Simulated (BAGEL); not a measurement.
# HF/6-31G(d) (density fitting with qzvpp-jkfit, spherical functions) run of TiClF3 (SMILES [F][Ti]([F])([F])[Cl])

What is the vertical ionisation energy of TiClF3 at HF/6-31G* (density fitting with qzvpp-jkfit, spherical functions)? 

The results are computed with BAGEL 1.2.2.

6 further runs of the same task are left out: 6 that didn't finish.

### Step 1. Starting point

TiClF3: 5 atoms, total charge 0, spin state singlet. As SMILES, `[F][Ti]([F])([F])[Cl]`. Geometry: relaxed at PBE0-D4/def2-TZVP.

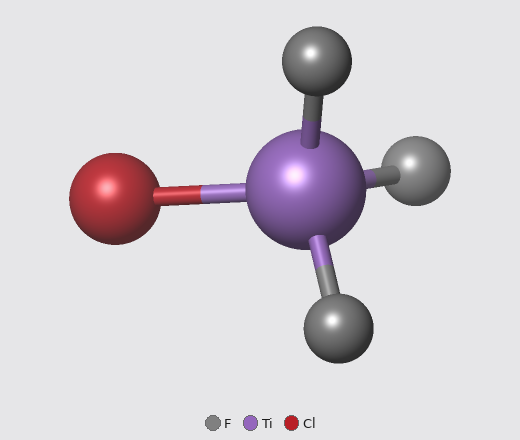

Viewed from a chosen angle; fluorine grey, titanium purple, chlorine red.

### Step 2. A single-point energy at HF/6-31G(d) (density fitting with qzvpp-jkfit, spherical functions)

input.json

```json
{ "bagel": [

{
  "title": "molecule",
  "basis": "6-31gs.json",
  "df_basis": "qzvpp-jkfit",
  "angstrom": true,
  "geometry": [
    { "atom": "F", "xyz": [      -0.887500,      -0.378900,       1.468700 ] },
    { "atom": "Ti", "xyz": [       0.010100,      -0.096600,       0.009600 ] },
    { "atom": "F", "xyz": [       1.642900,      -0.645200,       0.227200 ] },
    { "atom": "F", "xyz": [      -0.721900,      -0.981300,      -1.292600 ] },
    { "atom": "Cl", "xyz": [       0.006200,       2.028300,      -0.454300 ] }
  ]
},

{
  "title": "hf"
},

{
  "title": "print",
  "file": "orbitals.molden",
  "orbitals": true
}

]}
```

The basis set 6-31G* is read from a file made from the Basis Set Exchange's data (not shown).

On the command line:

```bash
$ BAGEL_NUM_THREADS=1 BAGEL input.json > input.out
```

What it wrote:

```text
* using 1 threads per process

  ===============================================================
  ===============================================================

  *** Geometry ***

  { "atom" : "F", "xyz" : [     -1.677132,     -0.716017,      2.775441 ] },
  { "atom" : "Ti", "xyz" : [      0.019086,     -0.182548,      0.018141 ] },
  { "atom" : "F", "xyz" : [      3.104631,     -1.219251,      0.429346 ] },
  { "atom" : "F", "xyz" : [     -1.364193,     -1.854388,     -2.442660 ] },
  { "atom" : "Cl", "xyz" : [      0.011716,      3.832932,     -0.858503 ] },

  Number of auxiliary basis functions:      623

  Since a DF basis is specified, we compute 2- and 3-index integrals:
    o Being stored without compression. Storage requirement is 0.044 GB

  Number of basis functions:       94
  Number of electrons      :       66

    * METHOD: MOLECULE                             0.47

  *** RHF ***

  === Nuclear Repulsion ===
   393.1805716367

      * DIIS with orbital gradients will be used.

  === RHF iteration (6-31gs.json) ===
      0      -1605.82213140          0.02733221           0.18
      1      -1605.36122010          0.04708481           0.17
      2      -1606.38825089          0.00275997           0.18
      3      -1606.39397920          0.00063574           0.18
      4      -1606.39443956          0.00019755           0.17
      5      -1606.39451460          0.00007410           0.17
      6      -1606.39452999          0.00002436           0.18
      7      -1606.39453174          0.00000896           0.18
      8      -1606.39453197          0.00000186           0.17
      9      -1606.39453197          0.00000076           0.18
     10      -1606.39453197          0.00000034           0.17
     11      -1606.39453197          0.00000015           0.17
     12      -1606.39453198          0.00000004           0.17
     13      -1606.39453198          0.00000001           0.18
     14      -1606.39453198          0.00000001           0.18
    * SCF iteration converged.

    * Permanent dipole moment:
           (   -0.000182,     0.132925,    -0.029001) a.u.

    * METHOD: HF                                   2.96

    * METHOD: PRINT                                0.01

  ===============================================================
```

Run time: 3.6 s. Hardware: 1 thread of Arm Neoverse V2, shared host; peak memory 0.18 GiB.

### Step 3. The doublet cation

hf.json

```json
{ "bagel": [

{
  "title": "molecule",
  "basis": "6-31gs.json",
  "df_basis": "qzvpp-jkfit",
  "angstrom": "true",
  "geometry": [
    { "atom": "F", "xyz": [   -0.887500,   -0.378900,    1.468700 ] },
    { "atom": "Ti", "xyz": [    0.010100,   -0.096600,    0.009600 ] },
    { "atom": "F", "xyz": [    1.642900,   -0.645200,    0.227200 ] },
    { "atom": "F", "xyz": [   -0.721900,   -0.981300,   -1.292600 ] },
    { "atom": "Cl", "xyz": [    0.006200,    2.028300,   -0.454300 ] }
  ]
},
{
  "title": "rohf",
  "charge": 1,
  "nopen": 1
},
{
  "title": "print",
  "file": "orbitals.molden",
  "orbitals": "true"
}

]}
```

The basis set 6-31G* is read from a file made from the Basis Set Exchange's data (not shown).

On the command line:

```bash
$ BAGEL_NUM_THREADS=1 BAGEL hf.json > hf.out
```

What it wrote:

```text
* using 1 threads per process

  ===============================================================
  ===============================================================

  *** Geometry ***

  { "atom" : "F", "xyz" : [     -1.677132,     -0.716017,      2.775441 ] },
  { "atom" : "Ti", "xyz" : [      0.019086,     -0.182548,      0.018141 ] },
  { "atom" : "F", "xyz" : [      3.104631,     -1.219251,      0.429346 ] },
  { "atom" : "F", "xyz" : [     -1.364193,     -1.854388,     -2.442660 ] },
  { "atom" : "Cl", "xyz" : [      0.011716,      3.832932,     -0.858503 ] },

  Number of auxiliary basis functions:      623

  Since a DF basis is specified, we compute 2- and 3-index integrals:
    o Being stored without compression. Storage requirement is 0.044 GB

  Number of basis functions:       94
  Number of electrons      :       66

    * METHOD: MOLECULE                             0.48

  *** Open-shell HF ***

  === Nuclear Repulsion ===
   393.1805716367

      * DIIS with orbital gradients will be used.

  === ROHF iteration (6-31gs.json) ===
      0      -1605.33476585          0.05675406           0.36
      1      -1604.34789327          0.12200812           0.36
      2      -1604.93456993          0.07497950           0.36
      3      -1605.93745391          0.00822825           0.36
      4      -1605.94995395          0.00158133           0.36
      5      -1605.95072481          0.00053911           0.37
      6      -1605.95085675          0.00018760           0.36
      7      -1605.95088149          0.00008785           0.36
      8      -1605.95088421          0.00004865           0.36
      9      -1605.95088526          0.00000855           0.36
     10      -1605.95088535          0.00000481           0.36
     11      -1605.95088536          0.00000108           0.36
     12      -1605.95088537          0.00000029           0.36
     13      -1605.95088537          0.00000017           0.36
     14      -1605.95088537          0.00000012           0.36
     15      -1605.95088537          0.00000010           0.36
     16      -1605.95088537          0.00000008           0.36
     17      -1605.95088537          0.00000004           0.36
     18      -1605.95088537          0.00000002           0.36
     19      -1605.95088537          0.00000001           0.36
     20      -1605.95088537          0.00000000           0.36
    * SCF iteration converged.

    * S^2 (ROHF) is 0.7500

    * Permanent dipole moment:
           (    0.002895,    -2.104372,     0.467289) a.u.

    * METHOD: ROHF                                 7.97

    * METHOD: PRINT                                0.01

  ===============================================================
```

Wall time 8.7 s (1 thread of Arm Neoverse V2, shared host); peak memory 0.17 GiB.

### Step 4. What came out

At HF/6-31G* (density fitting with qzvpp-jkfit, spherical functions):

```
                                          quantity           value
                      singlet TiClF3: total energy  -1606.39453 Eh
                     singlet TiClF3: dipole moment          0.35 D
                       singlet TiClF3: HOMO energy       -13.67 eV
                       singlet TiClF3: LUMO energy         0.65 eV
                     singlet TiClF3: HOMO–LUMO gap        14.32 eV
                      doublet cation: total energy  -1605.95089 Eh
                              doublet cation: ⟨S²⟩           0.750
vertical ionisation energy (to the doublet cation)       12.072 eV
```

What this shows: Removing an electron at fixed nuclei costs 12.07 eV (1165 kJ/mol). The negative HOMO energy of the first species, 13.67 eV, lies 1.60 eV above that difference.
